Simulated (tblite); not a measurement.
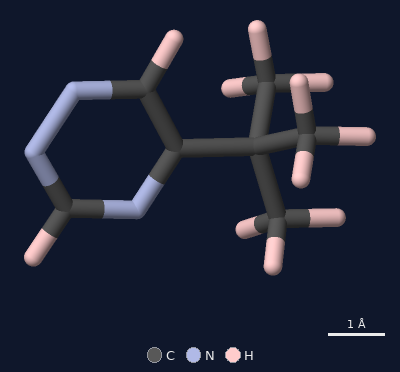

Starting structure of C7H11N3. Style: stick. Shown at a tilt.

The calculation used GFN2-xTB geometry optimisation, gas phase (tblite).

```xyz
21

C    -1.4145   -0.4128    1.2166
C    -0.7330    0.0622   -0.0857
C    -1.1589    1.5094   -0.3460
C    -1.2031   -0.8009   -1.2675
C     0.7889   -0.0521    0.0842
C     1.4035   -1.2658    0.3248
N     2.7467   -1.3655    0.4596
N     3.4949   -0.2445    0.3537
C     2.8630    0.9129    0.1068
N     1.5270    1.0735   -0.0337
H    -1.0882    0.1721    2.0802
H    -1.2244   -1.4680    1.4359
H    -2.5162   -0.2967    1.1537
H    -0.8724    2.1807    0.4668
H    -2.2601    1.5922   -0.4557
H    -0.7240    1.9024   -1.2601
H    -2.2821   -0.7061   -1.4092
H    -0.7056   -0.5190   -2.1903
H    -0.9954   -1.8691   -1.0924
H     0.8694   -2.1932    0.4346
H     3.4754    1.8054    0.0233
```

### Where does the relaxation end?

N8 moves most after the best rigid fit: 0.075 Å. Largest moves by element: N 0.075 Å, H 0.068 Å, C 0.067 Å. Some distances before and after: N7–N8 1.352 → 1.306 Å, C2–C5 1.536 → 1.508 Å, C5–N10 1.351 → 1.324 Å, N8–C9 1.342 → 1.315 Å. Bond angles that change, for instance: H14–C3–H15 106.7° → 108.9°, C6–C5–N10 120.3° → 118.2°. The energy falls by 5.23 kcal/mol in 24 geometry steps.

Step by step:

| step | E − E(0), kcal/mol |
| --- | --- |
| 0 | 0.00 |
| 1 | -3.75 |
| 2 | -4.21 |
| 3 | -4.54 |
| 4 | -4.77 |
| 5 | -4.91 |
| 6 | -4.98 |
| 7 | -5.04 |
| 8 | -5.09 |
| 9 | -5.12 |
| 10 | -5.14 |
| 11 | -5.15 |
| 12 | -5.17 |
| 13 | -5.18 |
| 14 | -5.19 |
| 15 | -5.20 |
| 16 | -5.21 |
| 17 | -5.21 |
| 18 | -5.21 |
| 19 | -5.22 |
| 20 | -5.22 |
| 21 | -5.22 |
| 22 | -5.23 |
| 23 | -5.23 |
| 24 | -5.23 |

Final geometry:

```xyz
21

C    -1.4090   -0.4138    1.2190
C    -0.7482    0.0715   -0.0782
C    -1.1439    1.5237   -0.3461
C    -1.1886   -0.8100   -1.2543
C     0.7476   -0.0404    0.0734
C     1.3986   -1.2608    0.3270
N     2.7060   -1.3276    0.4532
N     3.4208   -0.2397    0.3426
C     2.7983    0.8942    0.1067
N     1.4873    1.0522   -0.0354
H    -1.0639    0.1771    2.0651
H    -1.1810   -1.4591    1.4132
H    -2.4884   -0.3072    1.1427
H    -0.8250    2.1621    0.4731
H    -2.2231    1.6004   -0.4535
H    -0.6726    1.8844   -1.2562
H    -2.2615   -0.7144   -1.4020
H    -0.6868   -0.5016   -2.1691
H    -0.9598   -1.8572   -1.0724
H     0.8724   -2.1982    0.4307
H     3.4116    1.7814    0.0203
```

After the run, drawn alike:

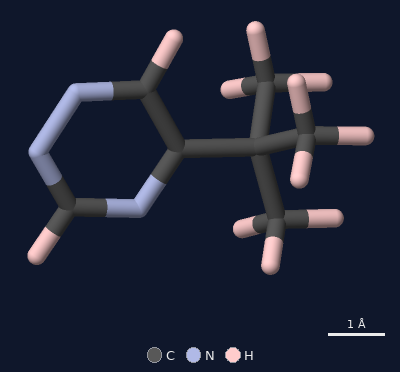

The GFN2-xTB geometry optimisation behind this (21 atoms in its input) took 0.32 s (wall time) on one thread of Arm Neoverse N1, with a peak memory of 0.18 GiB. The host was shared, so the time is rough.
